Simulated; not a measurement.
# Molecular dynamics of C2H7NSi2 (part 2 of 3)

The same run, continued: C2H7NSi2; RHF/STO-3G. It belongs to a series of runs on one base structure; here: dynamics from the start.

Geometry of the input (Å):
```
N  -1.7526  1.3387  1.0798
C  -0.9263  0.2162  0.7842
C  -1.0508  -1.0566  0.5062
Si 0.6349  -0.5247  0.3439
Si 1.6682  -0.1736  -1.6185
H  -2.6357  1.0420  1.5200
H  -1.2841  1.9847  1.7300
H  -1.8325  -1.7928  0.4479
H  1.5328  -0.8009  1.4183
H  2.5678  0.9258  -1.5254
H  2.4235  -1.3187  -1.9993
H  0.7320  0.1045  -2.6531
```

Log, continued
```
md step   124: t =    31.00 fs  T =   185.3 K  F+E_penalty+E_count = -19149.51005883 eV  E_kin = 0.287392 eV  (22 SCF iters)
md step   125: t =    31.25 fs  T =   181.3 K  F+E_penalty+E_count = -19149.50799542 eV  E_kin = 0.281199 eV  (22 SCF iters)
md step   126: t =    31.50 fs  T =   177.1 K  F+E_penalty+E_count = -19149.50711680 eV  E_kin = 0.274724 eV  (22 SCF iters)
md step   127: t =    31.75 fs  T =   173.8 K  F+E_penalty+E_count = -19149.50683201 eV  E_kin = 0.269546 eV  (22 SCF iters)
md step   128: t =    32.00 fs  T =   170.9 K  F+E_penalty+E_count = -19149.50673261 eV  E_kin = 0.265163 eV  (22 SCF iters)
md step   129: t =    32.25 fs  T =   164.7 K  F+E_penalty+E_count = -19149.50769900 eV  E_kin = 0.255415 eV  (22 SCF iters)
md step   130: t =    32.50 fs  T =   167.3 K  F+E_penalty+E_count = -19149.51044364 eV  E_kin = 0.259492 eV  (22 SCF iters)
md step   131: t =    32.75 fs  T =   167.8 K  F+E_penalty+E_count = -19149.51425950 eV  E_kin = 0.260277 eV  (22 SCF iters)
md step   132: t =    33.00 fs  T =   181.2 K  F+E_penalty+E_count = -19149.51945611 eV  E_kin = 0.281077 eV  (22 SCF iters)
md step   133: t =    33.25 fs  T =   182.0 K  F+E_penalty+E_count = -19149.52693966 eV  E_kin = 0.282283 eV  (22 SCF iters)
md step   134: t =    33.50 fs  T =   185.1 K  F+E_penalty+E_count = -19149.53703619 eV  E_kin = 0.287147 eV  (22 SCF iters)
md step   135: t =    33.75 fs  T =   181.6 K  F+E_penalty+E_count = -19149.54871947 eV  E_kin = 0.281620 eV  (22 SCF iters)
md step   136: t =    34.00 fs  T =   182.2 K  F+E_penalty+E_count = -19149.55981518 eV  E_kin = 0.282588 eV  (22 SCF iters)
md step   137: t =    34.25 fs  T =   191.0 K  F+E_penalty+E_count = -19149.56981890 eV  E_kin = 0.296223 eV  (22 SCF iters)
md step   138: t =    34.50 fs  T =   194.5 K  F+E_penalty+E_count = -19149.57819706 eV  E_kin = 0.301616 eV  (22 SCF iters)
md step   139: t =    34.75 fs  T =   195.3 K  F+E_penalty+E_count = -19149.58345445 eV  E_kin = 0.302924 eV  (22 SCF iters)
md step   140: t =    35.00 fs  T =   192.1 K  F+E_penalty+E_count = -19149.58510368 eV  E_kin = 0.298028 eV  (22 SCF iters)
md step   141: t =    35.25 fs  T =   200.5 K  F+E_penalty+E_count = -19149.58334967 eV  E_kin = 0.310983 eV  (22 SCF iters)
md step   142: t =    35.50 fs  T =   195.9 K  F+E_penalty+E_count = -19149.57821579 eV  E_kin = 0.303802 eV  (22 SCF iters)
md step   143: t =    35.75 fs  T =   187.4 K  F+E_penalty+E_count = -19149.57026251 eV  E_kin = 0.290616 eV  (22 SCF iters)
md step   144: t =    36.00 fs  T =   170.8 K  F+E_penalty+E_count = -19149.56000461 eV  E_kin = 0.264941 eV  (22 SCF iters)
md step   145: t =    36.25 fs  T =   174.5 K  F+E_penalty+E_count = -19149.54850540 eV  E_kin = 0.270701 eV  (22 SCF iters)
md step   146: t =    36.50 fs  T =   166.6 K  F+E_penalty+E_count = -19149.53635194 eV  E_kin = 0.258487 eV  (22 SCF iters)
md step   147: t =    36.75 fs  T =   161.0 K  F+E_penalty+E_count = -19149.52480356 eV  E_kin = 0.249700 eV  (22 SCF iters)
md step   148: t =    37.00 fs  T =   147.3 K  F+E_penalty+E_count = -19149.51585672 eV  E_kin = 0.228427 eV  (22 SCF iters)
md step   149: t =    37.25 fs  T =   143.9 K  F+E_penalty+E_count = -19149.50996134 eV  E_kin = 0.223248 eV  (22 SCF iters)
md step   150: t =    37.50 fs  T =   149.2 K  F+E_penalty+E_count = -19149.50725104 eV  E_kin = 0.231364 eV  (22 SCF iters)
md step   151: t =    37.75 fs  T =   148.2 K  F+E_penalty+E_count = -19149.50744393 eV  E_kin = 0.229832 eV  (22 SCF iters)
md step   152: t =    38.00 fs  T =   163.0 K  F+E_penalty+E_count = -19149.50997490 eV  E_kin = 0.252857 eV  (22 SCF iters)
md step   153: t =    38.25 fs  T =   158.7 K  F+E_penalty+E_count = -19149.51489640 eV  E_kin = 0.246196 eV  (22 SCF iters)
md step   154: t =    38.50 fs  T =   167.2 K  F+E_penalty+E_count = -19149.52194892 eV  E_kin = 0.259297 eV  (22 SCF iters)
md step   155: t =    38.75 fs  T =   186.8 K  F+E_penalty+E_count = -19149.53068529 eV  E_kin = 0.289687 eV  (22 SCF iters)
md step   156: t =    39.00 fs  T =   199.4 K  F+E_penalty+E_count = -19149.54081393 eV  E_kin = 0.309239 eV  (22 SCF iters)
md step   157: t =    39.25 fs  T =   209.5 K  F+E_penalty+E_count = -19149.55056128 eV  E_kin = 0.324985 eV  (22 SCF iters)
md step   158: t =    39.50 fs  T =   215.5 K  F+E_penalty+E_count = -19149.55795366 eV  E_kin = 0.334219 eV  (22 SCF iters)
md step   159: t =    39.75 fs  T =   218.5 K  F+E_penalty+E_count = -19149.56214564 eV  E_kin = 0.338882 eV  (22 SCF iters)
md step   160: t =    40.00 fs  T =   217.5 K  F+E_penalty+E_count = -19149.56316291 eV  E_kin = 0.337425 eV  (22 SCF iters)
md step   161: t =    40.25 fs  T =   214.1 K  F+E_penalty+E_count = -19149.56115074 eV  E_kin = 0.332038 eV  (22 SCF iters)
md step   162: t =    40.50 fs  T =   214.4 K  F+E_penalty+E_count = -19149.55584762 eV  E_kin = 0.332502 eV  (22 SCF iters)
md step   163: t =    40.75 fs  T =   208.3 K  F+E_penalty+E_count = -19149.54728915 eV  E_kin = 0.323113 eV  (22 SCF iters)
md step   164: t =    41.00 fs  T =   203.4 K  F+E_penalty+E_count = -19149.53648683 eV  E_kin = 0.315444 eV  (21 SCF iters)
md step   165: t =    41.25 fs  T =   191.6 K  F+E_penalty+E_count = -19149.52438529 eV  E_kin = 0.297162 eV  (21 SCF iters)
md step   166: t =    41.50 fs  T =   185.1 K  F+E_penalty+E_count = -19149.51156428 eV  E_kin = 0.287188 eV  (21 SCF iters)
md step   167: t =    41.75 fs  T =   177.3 K  F+E_penalty+E_count = -19149.49886563 eV  E_kin = 0.275067 eV  (21 SCF iters)
md step   168: t =    42.00 fs  T =   174.5 K  F+E_penalty+E_count = -19149.48722083 eV  E_kin = 0.270654 eV  (21 SCF iters)
md step   169: t =    42.25 fs  T =   173.4 K  F+E_penalty+E_count = -19149.47699939 eV  E_kin = 0.268902 eV  (21 SCF iters)
md step   170: t =    42.50 fs  T =   167.6 K  F+E_penalty+E_count = -19149.46867298 eV  E_kin = 0.259968 eV  (21 SCF iters)
md step   171: t =    42.75 fs  T =   172.2 K  F+E_penalty+E_count = -19149.46269394 eV  E_kin = 0.267176 eV  (21 SCF iters)
md step   172: t =    43.00 fs  T =   174.9 K  F+E_penalty+E_count = -19149.45895661 eV  E_kin = 0.271282 eV  (21 SCF iters)
md step   173: t =    43.25 fs  T =   173.1 K  F+E_penalty+E_count = -19149.45672548 eV  E_kin = 0.268534 eV  (21 SCF iters)
md step   174: t =    43.50 fs  T =   186.6 K  F+E_penalty+E_count = -19149.45513570 eV  E_kin = 0.289374 eV  (21 SCF iters)
md step   175: t =    43.75 fs  T =   194.5 K  F+E_penalty+E_count = -19149.45305165 eV  E_kin = 0.301618 eV  (21 SCF iters)
md step   176: t =    44.00 fs  T =   197.5 K  F+E_penalty+E_count = -19149.44962503 eV  E_kin = 0.306338 eV  (21 SCF iters)
md step   177: t =    44.25 fs  T =   193.9 K  F+E_penalty+E_count = -19149.44418705 eV  E_kin = 0.300826 eV  (21 SCF iters)
md step   178: t =    44.50 fs  T =   190.4 K  F+E_penalty+E_count = -19149.43715893 eV  E_kin = 0.295336 eV  (21 SCF iters)
md step   179: t =    44.75 fs  T =   183.9 K  F+E_penalty+E_count = -19149.42928276 eV  E_kin = 0.285201 eV  (22 SCF iters)
md step   180: t =    45.00 fs  T =   171.2 K  F+E_penalty+E_count = -19149.42126728 eV  E_kin = 0.265525 eV  (22 SCF iters)
md step   181: t =    45.25 fs  T =   167.1 K  F+E_penalty+E_count = -19149.41450277 eV  E_kin = 0.259212 eV  (22 SCF iters)
md step   182: t =    45.50 fs  T =   166.2 K  F+E_penalty+E_count = -19149.40958272 eV  E_kin = 0.257820 eV  (22 SCF iters)
md step   183: t =    45.75 fs  T =   163.0 K  F+E_penalty+E_count = -19149.40638992 eV  E_kin = 0.252876 eV  (22 SCF iters)
md step   184: t =    46.00 fs  T =   163.1 K  F+E_penalty+E_count = -19149.40557835 eV  E_kin = 0.252973 eV  (22 SCF iters)
md step   185: t =    46.25 fs  T =   156.4 K  F+E_penalty+E_count = -19149.40755713 eV  E_kin = 0.242594 eV  (22 SCF iters)
md step   186: t =    46.50 fs  T =   160.7 K  F+E_penalty+E_count = -19149.41159883 eV  E_kin = 0.249337 eV  (22 SCF iters)
md step   187: t =    46.75 fs  T =   158.4 K  F+E_penalty+E_count = -19149.41785949 eV  E_kin = 0.245636 eV  (22 SCF iters)
md step   188: t =    47.00 fs  T =   167.0 K  F+E_penalty+E_count = -19149.42645323 eV  E_kin = 0.259091 eV  (22 SCF iters)
md step   189: t =    47.25 fs  T =   175.9 K  F+E_penalty+E_count = -19149.43633573 eV  E_kin = 0.272835 eV  (22 SCF iters)
md step   190: t =    47.50 fs  T =   179.7 K  F+E_penalty+E_count = -19149.44723935 eV  E_kin = 0.278759 eV  (22 SCF iters)
md step   191: t =    47.75 fs  T =   190.9 K  F+E_penalty+E_count = -19149.45822113 eV  E_kin = 0.296040 eV  (22 SCF iters)
md step   192: t =    48.00 fs  T =   199.9 K  F+E_penalty+E_count = -19149.46876140 eV  E_kin = 0.310082 eV  (22 SCF iters)
md step   193: t =    48.25 fs  T =   208.9 K  F+E_penalty+E_count = -19149.47910154 eV  E_kin = 0.324045 eV  (22 SCF iters)
md step   194: t =    48.50 fs  T =   222.5 K  F+E_penalty+E_count = -19149.48848505 eV  E_kin = 0.345064 eV  (22 SCF iters)
md step   195: t =    48.75 fs  T =   233.5 K  F+E_penalty+E_count = -19149.49722258 eV  E_kin = 0.362113 eV  (22 SCF iters)
md step   196: t =    49.00 fs  T =   251.2 K  F+E_penalty+E_count = -19149.50554791 eV  E_kin = 0.389565 eV  (22 SCF iters)
md step   197: t =    49.25 fs  T =   258.0 K  F+E_penalty+E_count = -19149.51307351 eV  E_kin = 0.400259 eV  (22 SCF iters)
md step   198: t =    49.50 fs  T =   265.9 K  F+E_penalty+E_count = -19149.51973562 eV  E_kin = 0.412498 eV  (22 SCF iters)
md step   199: t =    49.75 fs  T =   271.0 K  F+E_penalty+E_count = -19149.52526920 eV  E_kin = 0.420386 eV  (22 SCF iters)
md step   200: t =    50.00 fs  T =   281.1 K  F+E_penalty+E_count = -19149.53027951 eV  E_kin = 0.436013 eV  (22 SCF iters)
md step   201: t =    50.25 fs  T =   284.5 K  F+E_penalty+E_count = -19149.53609642 eV  E_kin = 0.441359 eV  (22 SCF iters)
md step   202: t =    50.50 fs  T =   294.2 K  F+E_penalty+E_count = -19149.54202847 eV  E_kin = 0.456357 eV  (22 SCF iters)
md step   203: t =    50.75 fs  T =   298.0 K  F+E_penalty+E_count = -19149.54765819 eV  E_kin = 0.462309 eV  (22 SCF iters)
md step   204: t =    51.00 fs  T =   296.0 K  F+E_penalty+E_count = -19149.55288687 eV  E_kin = 0.459150 eV  (22 SCF iters)
md step   205: t =    51.25 fs  T =   297.2 K  F+E_penalty+E_count = -19149.55719082 eV  E_kin = 0.461009 eV  (22 SCF iters)
md step   206: t =    51.50 fs  T =   296.3 K  F+E_penalty+E_count = -19149.56089146 eV  E_kin = 0.459600 eV  (22 SCF iters)
md step   207: t =    51.75 fs  T =   299.6 K  F+E_penalty+E_count = -19149.56343345 eV  E_kin = 0.464666 eV  (22 SCF iters)
md step   208: t =    52.00 fs  T =   299.6 K  F+E_penalty+E_count = -19149.56407185 eV  E_kin = 0.464686 eV  (22 SCF iters)
md step   209: t =    52.25 fs  T =   314.4 K  F+E_penalty+E_count = -19149.56275821 eV  E_kin = 0.487625 eV  (22 SCF iters)
md step   210: t =    52.50 fs  T =   331.5 K  F+E_penalty+E_count = -19149.55940074 eV  E_kin = 0.514242 eV  (22 SCF iters)
md step   211: t =    52.75 fs  T =   315.2 K  F+E_penalty+E_count = -19149.55374322 eV  E_kin = 0.488856 eV  (22 SCF iters)
md step   212: t =    53.00 fs  T =   310.6 K  F+E_penalty+E_count = -19149.54567465 eV  E_kin = 0.481785 eV  (22 SCF iters)
md step   213: t =    53.25 fs  T =   301.0 K  F+E_penalty+E_count = -19149.53565829 eV  E_kin = 0.466919 eV  (22 SCF iters)
md step   214: t =    53.50 fs  T =   288.7 K  F+E_penalty+E_count = -19149.52459531 eV  E_kin = 0.447813 eV  (22 SCF iters)
md step   215: t =    53.75 fs  T =   283.4 K  F+E_penalty+E_count = -19149.51261059 eV  E_kin = 0.439603 eV  (22 SCF iters)
md step   216: t =    54.00 fs  T =   268.2 K  F+E_penalty+E_count = -19149.50002785 eV  E_kin = 0.416035 eV  (22 SCF iters)
md step   217: t =    54.25 fs  T =   249.1 K  F+E_penalty+E_count = -19149.48763493 eV  E_kin = 0.386422 eV  (22 SCF iters)
md step   218: t =    54.50 fs  T =   243.2 K  F+E_penalty+E_count = -19149.47624031 eV  E_kin = 0.377180 eV  (22 SCF iters)
md step   219: t =    54.75 fs  T =   241.8 K  F+E_penalty+E_count = -19149.46692185 eV  E_kin = 0.375104 eV  (22 SCF iters)
md step   220: t =    55.00 fs  T =   236.2 K  F+E_penalty+E_count = -19149.46033516 eV  E_kin = 0.366347 eV  (22 SCF iters)
md step   221: t =    55.25 fs  T =   235.7 K  F+E_penalty+E_count = -19149.45609393 eV  E_kin = 0.365658 eV  (22 SCF iters)
md step   222: t =    55.50 fs  T =   236.8 K  F+E_penalty+E_count = -19149.45337060 eV  E_kin = 0.367254 eV  (22 SCF iters)
these checks for a lower state are left out or cut short: stability, starts, cluster_reference, orbital_swaps, neighbouring_geometries, increment
551 factors; integrals over basis functions are off by at most 1.2e-5 eV
mean field evaluation 1568: about -19149.3635 eV, gradient 2.6e-4 eV
mean field -19149.45249211 eV, -703.7293991199 hartree, gradient 2.8e-6 eV, S^2 0.000000; 0 other end points of the search recorded, 0 dependent functions left out
the calculation of the forces begins
reference -19149.45249211 eV, -703.7293991199 hartree; 27, 27 occupied and 13, 13 virtual orbitals, 551 factors
md step   223: t =    55.75 fs  T =   244.9 K  F+E_penalty+E_count = -19149.45249211 eV  E_kin = 0.379798 eV  (22 SCF iters)
```

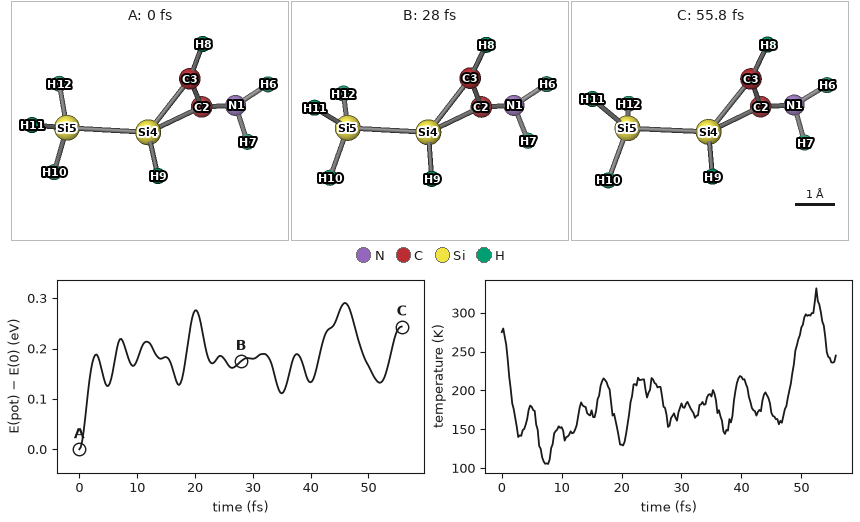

Frames of the molecular dynamics (ball-and-stick, seen at a tilt) above the curves, on which the letters mark them. The trajectory kept here has 224 frames over 55.75 fs. The temperature starts at 275 K, ranges from 105 to 332 K and averages 205 K over the second half. The potential energy ends 0.244 eV above its first value. After an unweighted best fit of the last frame on the first, the root-mean-square displacement is 0.34 Å, and H11 has moved furthest (0.60 Å).

```
Total energy: -19149.45249211 eV, -703.7293991199 hartree
Atom 0 at    -1.653469     1.296597     1.105435 Å, force     0.927254    -1.417943    -0.038197 eV/Å
Atom 1 at    -0.744623     0.183550     0.827520 Å, force    -1.164708    -1.112506     0.264164 eV/Å
Atom 2 at    -0.786776    -1.150610     0.717454 Å, force    -0.807215     1.422281     0.534368 eV/Å
Atom 3 at     0.809099    -0.477242     0.313871 Å, force     0.629013    -0.333056    -1.179313 eV/Å
Atom 4 at     1.603322    -0.119943    -1.774293 Å, force     0.814071    -1.176644     0.395828 eV/Å
Atom 5 at    -2.414192     0.916208     1.702300 Å, force     0.147718     0.473308    -0.005256 eV/Å
Atom 6 at    -1.121606     1.988096     1.665056 Å, force    -0.402581    -0.012432     0.054668 eV/Å
Atom 7 at    -1.537664    -1.951033     0.879090 Å, force     1.016037     0.977230    -0.352998 eV/Å
Atom 8 at     1.925039    -0.591135     1.182276 Å, force    -0.112503     0.012667     0.604705 eV/Å
Atom 9 at     2.895553     0.524940    -1.641960 Å, force    -0.766065    -0.131362    -0.299242 eV/Å
Atom 10 at     1.798805    -1.334060    -2.547559 Å, force    -0.068291     0.626992     0.534062 eV/Å
Atom 11 at     0.671012     0.651734    -2.475453 Å, force    -0.212731     0.671464    -0.512788 eV/Å
Dipole moment:     0.153971    -0.013983     0.283294 e Å
Checks for a lower state left out: stability, starts, cluster_reference, orbital_swaps, neighbouring_geometries, increment
```

Trajectory as extended XYZ (Å, eV, eV/Å), 18 of the 224 frames kept, from step=0 to step=223
```
12
Properties=species:S:1:pos:R:3:forces:R:3 step=0 time_fs=0.0 energy=-19149.69615 temperature=275.0
N    -1.7526    1.3387    1.0798    0.0037  -0.0037  -0.0022
C    -0.9263    0.2162    0.7842   -0.0019  -0.0006   0.0021
C    -1.0508   -1.0566    0.5062    0.0081  -0.0047  -0.0033
Si    0.6349   -0.5247    0.3439   -0.0032   0.0012   0.0016
Si    1.6682   -0.1736   -1.6185   -0.0057  -0.0009  -0.0006
H    -2.6357    1.0420    1.5200    0.0020   0.0035   0.0009
H    -1.2841    1.9847    1.7300   -0.0034  -0.0010   0.0000
H    -1.8325   -1.7928    0.4479   -0.0027   0.0043   0.0015
H     1.5328   -0.8009    1.4183   -0.0005  -0.0002   0.0005
H     2.5678    0.9258   -1.5254    0.0022   0.0022   0.0004
H     2.4235   -1.3187   -1.9993    0.0005   0.0001   0.0008
H     0.7320    0.1045   -2.6531    0.0010  -0.0002  -0.0016
12
Properties=species:S:1:pos:R:3:forces:R:3 step=13 time_fs=3.2 energy=-19149.51262 temperature=141.5
N    -1.7617    1.3418    1.0789    0.1465  -0.7016  -0.3961
C    -0.9168    0.2225    0.7899   -0.1719  -0.7234  -0.3586
C    -1.0385   -1.0591    0.5245   -1.3337  -1.0120  -0.2386
Si    0.6496   -0.5264    0.3346   -1.0228  -0.0477   0.2152
Si    1.6557   -0.1716   -1.6215   -0.9588  -0.5434  -1.0214
H    -2.6417    1.0028    1.5127    0.4179   0.4702   0.1286
H    -1.2595    1.9760    1.7095   -0.3767   0.2432   0.4020
H    -1.8426   -1.8470    0.4496    1.4823   1.6178   0.2253
H     1.4838   -0.8091    1.4354    0.5651  -0.0405   0.2300
H     2.5795    0.8517   -1.4244    0.5034   0.9411  -0.1537
H     2.4262   -1.2881   -2.0591   -0.1849  -0.0908   0.0622
H     0.6791    0.1504   -2.6701    0.9336  -0.1127   0.9052
12
Properties=species:S:1:pos:R:3:forces:R:3 step=26 time_fs=6.5 energy=-19149.49609 temperature=124.8
N    -1.7622    1.3415    1.0804    1.2486  -0.1446  -0.4846
C    -0.9079    0.2224    0.7903   -0.2330  -0.8631  -0.2547
C    -1.0287   -1.0668    0.5428    1.9787   2.6082  -0.0936
Si    0.6604   -0.5253    0.3255   -1.1077  -0.3773   1.3017
Si    1.6401   -0.1717   -1.6294    1.4490   0.3034   0.3303
H    -2.6230    1.0161    1.5202   -0.4641  -0.0017   0.4480
H    -1.2705    1.9925    1.7156   -0.4205  -0.1031   0.0023
H    -1.7667   -1.7825    0.4585   -1.7083  -1.5728  -0.0135
H     1.4846   -0.8044    1.4701    0.2197   0.1285  -0.4999
H     2.6320    0.8472   -1.3532   -0.6786  -0.1513  -0.5862
H     2.4112   -1.2743   -2.1009   -0.2797  -0.1419   0.0615
H     0.6867    0.1761   -2.6143   -0.0041   0.3157  -0.2112
12
Properties=species:S:1:pos:R:3:forces:R:3 step=39 time_fs=9.8 energy=-19149.52522 temperature=151.7
N    -1.7546    1.3405    1.0784   -0.1313  -0.2044   0.0276
C    -0.9012    0.2193    0.7904    0.0079   0.6830   0.3281
C    -1.0044   -1.0565    0.5597   -1.2748  -1.0971  -0.6288
Si    0.6685   -0.5215    0.3227   -0.7580  -0.2297   1.3057
Si    1.6322   -0.1745   -1.6339    1.7993   0.3573   0.4075
H    -2.6273    1.0509    1.5555    0.2255  -0.2238  -0.2925
H    -1.3085    2.0071    1.7212    0.3339   0.0446  -0.0365
H    -1.8108   -1.7948    0.4728    0.7527   0.5478   0.2634
H     1.4984   -0.7933    1.4608    0.2704   0.1082  -0.4336
H     2.6411    0.8312   -1.3335   -0.7279  -0.3429  -0.6577
H     2.3754   -1.2988   -2.1245   -0.4123   0.1140   0.0740
H     0.6825    0.2468   -2.5864   -0.0852   0.2427  -0.3572
```

The run behind this (12 atoms in its input) took 9.4 min of wall time on one thread of Intel Xeon at 2.5 GHz (Skylake/Cascade Lake), with a peak memory of 0.097 GiB. Command: `dft run input.yaml --threads 1 --pin off --max-ram 2048MiB --backend cpu --events-out ev --progress --plain --runs-dir out`. The host was shared, and the program was a development build.
